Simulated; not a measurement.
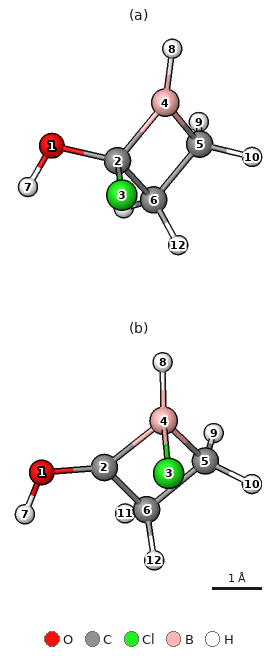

The structure of C₃H₆BClO (coarse preliminary run) before (top) and after (bottom) a relaxation, at one scale.

Style: ball-and-stick. Shown at a tilt.

The start comes from a force field.

Theory: RKS PBE-D4/def2-SVP. (force threshold 0.03 eV/Å; at most 200 steps)

What changed between the two?

Answer. After 15 accepted moves (16 points after the start) the energy has fallen by 101.7 kJ/mol. The largest force component goes from 2.7 to 0.03 eV/Å. The line search rejected the trial step at point 10 of the run, counted from 0. The largest move after the best rigid fit is that of Cl3, 1.20 Å. By element the largest moves are Cl 1.20 Å, H 0.53 Å, C 0.45 Å, O 0.40 Å, B 0.23 Å. Some distances before and after: Cl3–B4 2.714 → 1.955 Å, C2–Cl3 1.758 → 2.434 Å, O1–Cl3 2.601 → 3.177 Å, O1–C2 1.412 → 1.303 Å. New bonds form, among them: Cl3–B4 (2.71 → 1.96 Å). Bonds break, among them: C2–Cl3 (1.76 → 2.43 Å). Among the angles between lasting bonds that change: O1–C2–B4 114.7° → 138.5°, O1–C2–C6 114.7° → 127.9°, C2–B4–H8 138.7° → 128.6°. The run took 28 s on 4 threads of Arm Neoverse V1 (shared host).
